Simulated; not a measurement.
**C3H4: interaction energy of a dimer with the counterpoise correction, by script**

How strongly do two molecules of C3H4 bind, and how much of that is basis error? A script is to give the interaction energy of a dimer with the counterpoise correction; the system is C3H4.

Program: the Python package of the program. Level of theory: PBE0/cc-pVDZ. These are calculated values, not measurements.

### 1 The system

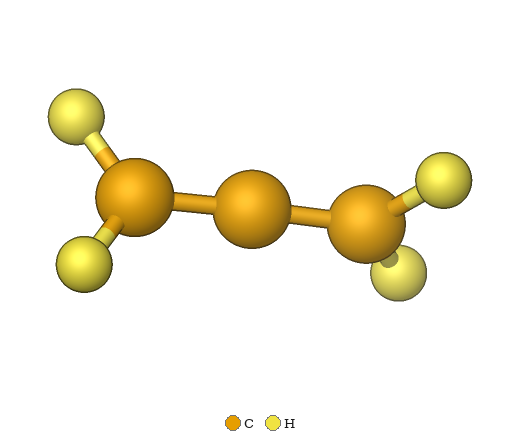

The structure that the script starts from, seen from a chosen angle (carbon amber, hydrogen yellow).

The script holds or builds the structure itself.

### 2 The script

Input file run_dimer.py:

```python
# -*- coding: utf-8 -*-
"""Binding of a C3H4 dimer at a trial geometry."""

import dft as az

FIRST = [
    ("C", (-1.0105, 0.2942, -0.6801)),
    ("C", (-0.0201, 0.0006, 0.0022)),
    ("C", (0.9935, -0.3306, 0.6841)),
    ("H", (-1.8834, -0.2559, -0.6721)),
    ("H", (-1.0473, 1.2239, -1.3253)),
    ("H", (1.7889, -0.9597, 0.2735)),
    ("H", (1.1792, 0.0274, 1.7174)),
]
SECOND = [
    ("C", (2.3072, -4.4753, 0.1109)),
    ("C", (1.4216, -3.8027, -0.433)),
    ("C", (0.5272, -3.1263, -1.0201)),
    ("H", (3.3114, -4.3555, -0.0935)),
    ("H", (2.0797, -5.2383, 0.9159)),
    ("H", (0.0343, -3.4817, -1.9299)),
    ("H", (0.1406, -2.1599, -0.6366)),
]

def energy(atoms, ghosts=()):
    molecule = az.Crystal.molecule()
    for symbol, xyz in atoms:
        molecule = molecule.atom(symbol, xyz)
    calc = (
        molecule.calculation()
        .basis(gaussian="cc-pVDZ")
        .functional("pbe0")
    )
    deck = calc.input()
    if ghosts:
        deck = deck.set(az.key.basis.gaussian.ghost_atoms, [{"symbol": s, "position_ang": list(xyz)} for s, xyz in ghosts])
    return az.Session.from_dict(deck).plan().execute().report["free_energy_ev"]

# ghost atoms carry the functions of the partner
both = energy(FIRST + SECOND)
alone = energy(FIRST) + energy(SECOND)
ghosted = energy(FIRST, SECOND) + energy(SECOND, FIRST)
print(f"dimer {both:.6f} eV")
print(f"interaction, uncorrected   {23.060548 * (both - alone):8.3f} kcal/mol")
print(f"interaction, counterpoise  {23.060548 * (both - ghosted):8.3f} kcal/mol")
print(f"basis-set superposition    {23.060548 * (alone - ghosted):8.3f} kcal/mol")
```

### 3 The input behind the calls

The package turns the script's settings into the engine's input (first run):

```yaml
crystal:
  periodic: [false, false, false]
  atoms:
    - { symbol: C, position_ang: [-1.0105, 0.2942, -0.6801] }
    - { symbol: C, position_ang: [-0.0201, 0.0006, 0.0022] }
    - { symbol: C, position_ang: [0.9935, -0.3306, 0.6841] }
    - { symbol: H, position_ang: [-1.8834, -0.2559, -0.6721] }
    - { symbol: H, position_ang: [-1.0473, 1.2239, -1.3253] }
    - { symbol: H, position_ang: [1.7889, -0.9597, 0.2735] }
    - { symbol: H, position_ang: [1.1792, 0.0274, 1.7174] }
    - { symbol: C, position_ang: [2.3072, -4.4753, 0.1109] }
    - { symbol: C, position_ang: [1.4216, -3.8027, -0.433] }
    - { symbol: C, position_ang: [0.5272, -3.1263, -1.0201] }
    - { symbol: H, position_ang: [3.3114, -4.3555, -0.0935] }
    - { symbol: H, position_ang: [2.0797, -5.2383, 0.9159] }
    - { symbol: H, position_ang: [0.0343, -3.4817, -1.9299] }
    - { symbol: H, position_ang: [0.1406, -2.1599, -0.6366] }
basis:
  gaussian:
    orbitals: cc-pVDZ
hamiltonian:
  xc: pbe0
```

### 4 Running it

On the command line:

```console
> python run_dimer.py
```

Standard output:

```text
dimer -6340.136998 eV
interaction, uncorrected      1.482 kcal/mol
interaction, counterpoise     1.999 kcal/mol
basis-set superposition       0.517 kcal/mol
```

Run time: 13 s. Hardware: 1 thread of Intel Xeon Platinum 8488C (Sapphire Rapids), shared host; peak memory 0.3 GiB.

### 5 What changed from run to run

The engine's inputs for some of the other runs:

Run 2, against run 1:

```diff
@@ -11,7 +10,0 @@
-    - { symbol: C, position_ang: [2.3072, -4.4753, 0.1109] }
-    - { symbol: C, position_ang: [1.4216, -3.8027, -0.433] }
-    - { symbol: C, position_ang: [0.5272, -3.1263, -1.0201] }
-    - { symbol: H, position_ang: [3.3114, -4.3555, -0.0935] }
-    - { symbol: H, position_ang: [2.0797, -5.2383, 0.9159] }
-    - { symbol: H, position_ang: [0.0343, -3.4817, -1.9299] }
-    - { symbol: H, position_ang: [0.1406, -2.1599, -0.6366] }
```

Run 3, against run 1:

```diff
@@ -4,7 +3,0 @@
-    - { symbol: C, position_ang: [-1.0105, 0.2942, -0.6801] }
-    - { symbol: C, position_ang: [-0.0201, 0.0006, 0.0022] }
-    - { symbol: C, position_ang: [0.9935, -0.3306, 0.6841] }
-    - { symbol: H, position_ang: [-1.8834, -0.2559, -0.6721] }
-    - { symbol: H, position_ang: [-1.0473, 1.2239, -1.3253] }
-    - { symbol: H, position_ang: [1.7889, -0.9597, 0.2735] }
-    - { symbol: H, position_ang: [1.1792, 0.0274, 1.7174] }
```

Run 4, against run 1:

```diff
@@ -11,7 +10,0 @@
-    - { symbol: C, position_ang: [2.3072, -4.4753, 0.1109] }
-    - { symbol: C, position_ang: [1.4216, -3.8027, -0.433] }
-    - { symbol: C, position_ang: [0.5272, -3.1263, -1.0201] }
-    - { symbol: H, position_ang: [3.3114, -4.3555, -0.0935] }
-    - { symbol: H, position_ang: [2.0797, -5.2383, 0.9159] }
-    - { symbol: H, position_ang: [0.0343, -3.4817, -1.9299] }
-    - { symbol: H, position_ang: [0.1406, -2.1599, -0.6366] }
@@ -20,0 +14,8 @@
+    ghost_atoms:
+      - { symbol: C, position_ang: [2.3072, -4.4753, 0.1109] }
+      - { symbol: C, position_ang: [1.4216, -3.8027, -0.433] }
+      - { symbol: C, position_ang: [0.5272, -3.1263, -1.0201] }
+      - { symbol: H, position_ang: [3.3114, -4.3555, -0.0935] }
+      - { symbol: H, position_ang: [2.0797, -5.2383, 0.9159] }
+      - { symbol: H, position_ang: [0.0343, -3.4817, -1.9299] }
+      - { symbol: H, position_ang: [0.1406, -2.1599, -0.6366] }
```

Lines on the test bed's own set-up are left out of the output.

A comment line of the script is reworded here; the code is as run.

### 6 Run by run

The 5 runs, in the order started:

```tsv
run	system	ghost atoms	energy (eV)	SCF cycles	CPU time (s)
1	C6H8	not set	-6340.1370	17	3.6
2	C3H4	not set	-3170.1008	15	0.87
3	C3H4	not set	-3170.1005	15	1.5
4	C3H4	a list of 7	-3170.1131	15	4.2
5	C3H4	a list of 7	-3170.1106	15	2.1
```

Totals carry meaning only in balanced differences at one level of theory.

### 7 What came out

| quantity | value |
| --- | --- |
| interaction energy, uncorrected | 1.482 kcal/mol |
| interaction energy, counterpoise | 1.999 kcal/mol |
| runs compared | 5 |

In words: The pair is unbound at this geometry and level. Uncorrected it is 1.482 kcal/mol, with the counterpoise correction 1.999 kcal/mol; the difference, 0.52 kcal/mol, is the superposition error. The pose is repulsive. What to keep in mind:
- The dimer is a generated trial pose of unrelaxed monomers, not a minimum, so the figure is no binding energy, and the basis set is small.
- This level lacks the dispersion part of the attraction (electrostatics and induction are there), which can decide the sign where the interaction is weak.
